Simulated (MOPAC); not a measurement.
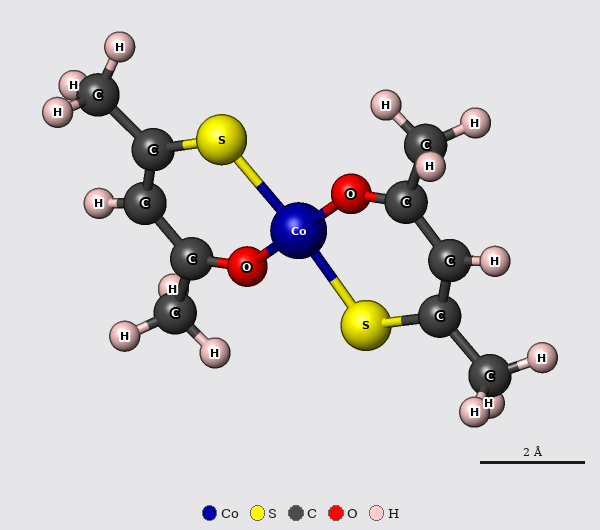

Figure 1. The structure as given in the input (ball-and-stick view, seen at a tilt). Sticks mark near contacts.

# Run report: C10H14CoO2S2, single-point calculation (part 1 of 2)

- system: C10H14CoO2S2 (Co(sacac)2), multiplicity 2
- method: PM7-, unrestricted, COSMO solvent dichloromethane (MOPAC 23.2.5)

A bond length was changed on purpose from its optimised value.

## Input (job.mop)
```
PM7- 1SCF MULLIK BONDS EPS=8.93 AUX(PRECISION=6) THREADS=1
energy of C10H14CoO2S2

Co     0.019940    -0.035790    -0.030010
S      0.834750    -1.116880     1.836740
C      2.367760    -0.517630     2.250390
C      2.977480    -1.107540     3.485260
C      3.054860     0.455880     1.558230
C      2.590050     1.112420     0.407550
C      3.483500     2.142520    -0.237780
O      1.469400     0.899900    -0.135440
H      4.060500    -1.160930     3.399610
H      2.733760    -0.479160     4.342450
H      2.573040    -2.098430     3.670220
H      4.031570     0.741670     1.922640
H      3.736660     2.921590     0.477890
H      2.972190     2.583060    -1.089510
H      4.407030     1.674870    -0.573860
S     -0.682327     1.178680    -1.791034
C     -2.394190     0.562490    -2.209990
C     -3.078970     1.279050    -3.333500
C     -3.052280    -0.460370    -1.562260
C     -2.541630    -1.194280    -0.479660
C     -3.390760    -2.298640     0.098810
O     -1.410550    -0.998710     0.048130
H     -3.721890     0.603730    -3.893550
H     -3.697460     2.079500    -2.926320
H     -2.346130     1.726650    -3.998520
H     -4.040120    -0.727170    -1.910680
H     -4.351760    -1.903620     0.421540
H     -2.877560    -2.744870     0.946680
H     -3.571140    -3.061910    -0.655910
```

Run on 1 thread of Arm Neoverse N1, 98 GiB of memory available, shared host.

Command:
```bash
mopac job.mop
```

## The program's output
```
MOPAC v23.2.5
PM7- CALCULATION RESULTS

 *  PM7        - The PM7 Hamiltonian to be used
 *  EPS=8.93   - USE COSMO IMPLICIT SOLVATION MODEL
 *  1SCF       - DO 1 SCF AND THEN STOP
 *  THREADS=1  - MULTI-THREADING NOT USED
 *  AUX        - OUTPUT AUXILIARY INFORMATION
 *  BONDS      - FINAL BOND-ORDER MATRIX TO BE PRINTED
 *  MULLIK     - THE MULLIKEN ANALYSIS TO BE PERFORMED
PM7- 1SCF MULLIK BONDS EPS=8.93 AUX(PRECISION=6) THREADS=1
 energy of C10H14CoO2S2

   ATOM   CHEMICAL          X               Y               Z
  NUMBER   SYMBOL      (ANGSTROMS)     (ANGSTROMS)     (ANGSTROMS)

     1      Co          0.01994000  *  -0.03579000  *  -0.03001000  *
     2       S          0.83475000  *  -1.11688000  *   1.83674000  *
     3       C          2.36776000  *  -0.51763000  *   2.25039000  *
     4       C          2.97748000  *  -1.10754000  *   3.48526000  *
     5       C          3.05486000  *   0.45588000  *   1.55823000  *
     6       C          2.59005000  *   1.11242000  *   0.40755000  *
     7       C          3.48350000  *   2.14252000  *  -0.23778000  *
     8       O          1.46940000  *   0.89990000  *  -0.13544000  *
     9       H          4.06050000  *  -1.16093000  *   3.39961000  *
    10       H          2.73376000  *  -0.47916000  *   4.34245000  *
    11       H          2.57304000  *  -2.09843000  *   3.67022000  *
    12       H          4.03157000  *   0.74167000  *   1.92264000  *
    13       H          3.73666000  *   2.92159000  *   0.47789000  *
    14       H          2.97219000  *   2.58306000  *  -1.08951000  *
    15       H          4.40703000  *   1.67487000  *  -0.57386000  *
    16       S         -0.68232700  *   1.17868000  *  -1.79103400  *
    17       C         -2.39419000  *   0.56249000  *  -2.20999000  *
    18       C         -3.07897000  *   1.27905000  *  -3.33350000  *
    19       C         -3.05228000  *  -0.46037000  *  -1.56226000  *
    20       C         -2.54163000  *  -1.19428000  *  -0.47966000  *
    21       C         -3.39076000  *  -2.29864000  *   0.09881000  *
    22       O         -1.41055000  *  -0.99871000  *   0.04813000  *
    23       H         -3.72189000  *   0.60373000  *  -3.89355000  *
    24       H         -3.69746000  *   2.07950000  *  -2.92632000  *
    25       H         -2.34613000  *   1.72665000  *  -3.99852000  *
    26       H         -4.04012000  *  -0.72717000  *  -1.91068000  *
    27       H         -4.35176000  *  -1.90362000  *   0.42154000  *
    28       H         -2.87756000  *  -2.74487000  *   0.94668000  *
    29       H         -3.57114000  *  -3.06191000  *  -0.65591000  *

          CARTESIAN COORDINATES

    NO.       ATOM           X           Y           Z

     1        Co          0.0199     -0.0358     -0.0300
     2         S          0.8348     -1.1169      1.8367
     3         C          2.3678     -0.5176      2.2504
     4         C          2.9775     -1.1075      3.4853
     5         C          3.0549      0.4559      1.5582
     6         C          2.5900      1.1124      0.4076
     7         C          3.4835      2.1425     -0.2378
     8         O          1.4694      0.8999     -0.1354
     9         H          4.0605     -1.1609      3.3996
    10         H          2.7338     -0.4792      4.3425
    11         H          2.5730     -2.0984      3.6702
    12         H          4.0316      0.7417      1.9226
    13         H          3.7367      2.9216      0.4779
    14         H          2.9722      2.5831     -1.0895
    15         H          4.4070      1.6749     -0.5739
    16         S         -0.6823      1.1787     -1.7910
    17         C         -2.3942      0.5625     -2.2100
    18         C         -3.0790      1.2791     -3.3335
    19         C         -3.0523     -0.4604     -1.5623
    20         C         -2.5416     -1.1943     -0.4797
    21         C         -3.3908     -2.2986      0.0988
    22         O         -1.4105     -0.9987      0.0481
    23         H         -3.7219      0.6037     -3.8935
    24         H         -3.6975      2.0795     -2.9263
    25         H         -2.3461      1.7267     -3.9985
    26         H         -4.0401     -0.7272     -1.9107
    27         H         -4.3518     -1.9036      0.4215
    28         H         -2.8776     -2.7449      0.9467
    29         H         -3.5711     -3.0619     -0.6559

           Empirical Formula: C10 H14 O2 Co S2  =    29 atoms

      MOLECULAR POINT GROUP   :   C2

          UHF CALCULATION, NO. OF ALPHA ELECTRONS =   44
                           NO. OF BETA  ELECTRONS =   43

 -------------------------------------------------------------------------------
 PM7- 1SCF MULLIK BONDS EPS=8.93 AUX(PRECISION=6) THREADS=1
 energy of C10H14CoO2S2

     1SCF WAS SPECIFIED, SO BFGS WAS NOT USED
     SCF FIELD WAS ACHIEVED

                              PM7- CALCULATION

          FINAL HEAT OF FORMATION =        -51.88887 KCAL/MOL =    -217.10303 KJ/MOL
          VAN DER WAALS AREA      =        275.19 SQUARE ANGSTROMS

          DIELECTRIC ENERGY       =         -0.66429 EV
          COSMO AREA              =        275.19 SQUARE ANGSTROMS
          COSMO VOLUME            =        297.59 CUBIC ANGSTROMS

          IONIZATION POTENTIAL    =          7.450083 EV
          ALPHA SOMO LUMO (EV)    =         -7.803 -1.133
          BETA  SOMO LUMO (EV)    =         -7.450 -1.095
          NO. OF ALPHA ELECTRONS  =         44
          NO. OF BETA  ELECTRONS  =         43
          MOLECULAR WEIGHT        =        289.2726         POINT GROUP:  C2

          MOLECULAR DIMENSIONS (Angstroms)

            Atom       Atom       Distance
            H    23    H     9    10.81063
            H    15    H    27     8.06312
            H    13    H    29     3.43921

          SCF CALCULATIONS        =          2

          WALL-CLOCK TIME         =      0.750 SECONDS
          COMPUTATION TIME        =      0.748 SECONDS

   ATOM   CHEMICAL          X               Y               Z
  NUMBER   SYMBOL      (ANGSTROMS)     (ANGSTROMS)     (ANGSTROMS)

     1      Co          0.01994000  *  -0.03579000  *  -0.03001000  *
     2       S          0.83475000  *  -1.11688000  *   1.83674000  *
     3       C          2.36776000  *  -0.51763000  *   2.25039000  *
     4       C          2.97748000  *  -1.10754000  *   3.48526000  *
     5       C          3.05486000  *   0.45588000  *   1.55823000  *
     6       C          2.59005000  *   1.11242000  *   0.40755000  *
     7       C          3.48350000  *   2.14252000  *  -0.23778000  *
     8       O          1.46940000  *   0.89990000  *  -0.13544000  *
     9       H          4.06050000  *  -1.16093000  *   3.39961000  *
    10       H          2.73376000  *  -0.47916000  *   4.34245000  *
    11       H          2.57304000  *  -2.09843000  *   3.67022000  *
    12       H          4.03157000  *   0.74167000  *   1.92264000  *
    13       H          3.73666000  *   2.92159000  *   0.47789000  *
    14       H          2.97219000  *   2.58306000  *  -1.08951000  *
    15       H          4.40703000  *   1.67487000  *  -0.57386000  *
    16       S         -0.68232700  *   1.17868000  *  -1.79103400  *
    17       C         -2.39419000  *   0.56249000  *  -2.20999000  *
    18       C         -3.07897000  *   1.27905000  *  -3.33350000  *
    19       C         -3.05228000  *  -0.46037000  *  -1.56226000  *
    20       C         -2.54163000  *  -1.19428000  *  -0.47966000  *
    21       C         -3.39076000  *  -2.29864000  *   0.09881000  *
    22       O         -1.41055000  *  -0.99871000  *   0.04813000  *
    23       H         -3.72189000  *   0.60373000  *  -3.89355000  *
    24       H         -3.69746000  *   2.07950000  *  -2.92632000  *
    25       H         -2.34613000  *   1.72665000  *  -3.99852000  *
    26       H         -4.04012000  *  -0.72717000  *  -1.91068000  *
    27       H         -4.35176000  *  -1.90362000  *   0.42154000  *
    28       H         -2.87756000  *  -2.74487000  *   0.94668000  *
    29       H         -3.57114000  *  -3.06191000  *  -0.65591000  *

                             CARTESIAN COORDINATES

   1   Co        0.019940000    -0.035790000    -0.030010000
   2    S        0.834750000    -1.116880000     1.836740000
   3    C        2.367760000    -0.517630000     2.250390000
   4    C        2.977480000    -1.107540000     3.485260000
   5    C        3.054860000     0.455880000     1.558230000
   6    C        2.590050000     1.112420000     0.407550000
   7    C        3.483500000     2.142520000    -0.237780000
   8    O        1.469400000     0.899900000    -0.135440000
   9    H        4.060500000    -1.160930000     3.399610000
  10    H        2.733760000    -0.479160000     4.342450000
  11    H        2.573040000    -2.098430000     3.670220000
  12    H        4.031570000     0.741670000     1.922640000
  13    H        3.736660000     2.921590000     0.477890000
  14    H        2.972190000     2.583060000    -1.089510000
  15    H        4.407030000     1.674870000    -0.573860000
  16    S       -0.682327000     1.178680000    -1.791034000
  17    C       -2.394190000     0.562490000    -2.209990000
  18    C       -3.078970000     1.279050000    -3.333500000
  19    C       -3.052280000    -0.460370000    -1.562260000
  20    C       -2.541630000    -1.194280000    -0.479660000
  21    C       -3.390760000    -2.298640000     0.098810000
  22    O       -1.410550000    -0.998710000     0.048130000
  23    H       -3.721890000     0.603730000    -3.893550000
  24    H       -3.697460000     2.079500000    -2.926320000
  25    H       -2.346130000     1.726650000    -3.998520000
  26    H       -4.040120000    -0.727170000    -1.910680000
  27    H       -4.351760000    -1.903620000     0.421540000
  28    H       -2.877560000    -2.744870000     0.946680000
  29    H       -3.571140000    -3.061910000    -0.655910000

           Empirical Formula: C10 H14 O2 Co S2  =    29 atoms

      MOLECULAR POINT GROUP   :   C2

          ALPHA EIGENVALUES
 -32.20848 -32.09580 -29.74316 -29.18092 -28.09841 -27.53636 -25.39331 -25.33831
 -24.50664 -24.36194 -21.61181 -20.75493 -19.81543 -18.23815 -17.13326 -16.61932
 -16.59254 -16.20620 -16.18432 -16.01925 -14.92573 -14.73460 -14.66748 -14.55461
 -14.22070 -14.15902 -14.05951 -13.95592 -13.85009 -13.51219 -12.72802 -12.39866
 -12.02361 -11.52017 -11.43825 -11.14372 -10.87784 -10.05946  -9.22211  -8.86000
  -8.36152  -8.15254  -8.12941  -7.80264  -1.13274  -0.76867   0.10522   0.28563
   0.84265   0.84802   0.95967   1.18931   1.29959   1.34278   1.36286   1.43381
   1.44037   1.57252   1.58068   1.82225   2.38182   2.95006   3.13996   3.18927
   3.37803   3.53554   3.68659   4.16235   4.36291   4.78130   4.93869   5.30544
   5.34797   5.38874   5.46145   5.48110   5.56308   5.60078   5.70795   5.76600
   6.09871   6.28546   6.48426   6.56791   6.66635   6.76772  50.42471  51.14721
  51.76092

           BETA EIGENVALUES
 -32.25849 -32.12851 -29.73950 -29.18775 -28.09952 -27.55537 -25.37560 -25.30922
 -24.50177 -24.35333 -21.59622 -20.76378 -19.80828 -18.27302 -17.10933 -16.61041
 -16.37585 -16.20620 -16.13283 -16.00271 -14.92134 -14.71021 -14.65519 -14.55853
 -14.15319 -14.08607 -14.05496 -13.94633 -13.85394 -13.52039 -12.69325 -12.37921
 -12.04524 -11.52026 -11.38244 -11.12629 -10.82257  -9.56108  -9.17412  -8.86309
  -7.95188  -7.67713  -7.45008  -1.09462  -1.00077   0.05837   0.31114   0.76810
   0.86313   0.90359   1.16641   1.27838   1.32663   1.35914   1.40342   1.43376
   1.54165   1.65465   1.84079   2.41563   2.65180   2.96168   3.17515   3.24805
   3.36293   3.54911   3.69848   4.17704   4.37209   4.78169   4.93895   5.31030
   5.37196   5.39150   5.46395   5.48724   5.56340   5.60139   5.70945   5.84039
   6.10898   6.29637   6.48653   6.56958   6.66704   6.76778  50.83990  51.54775
  51.83922

              NET ATOMIC CHARGES AND DIPOLE CONTRIBUTIONS
```
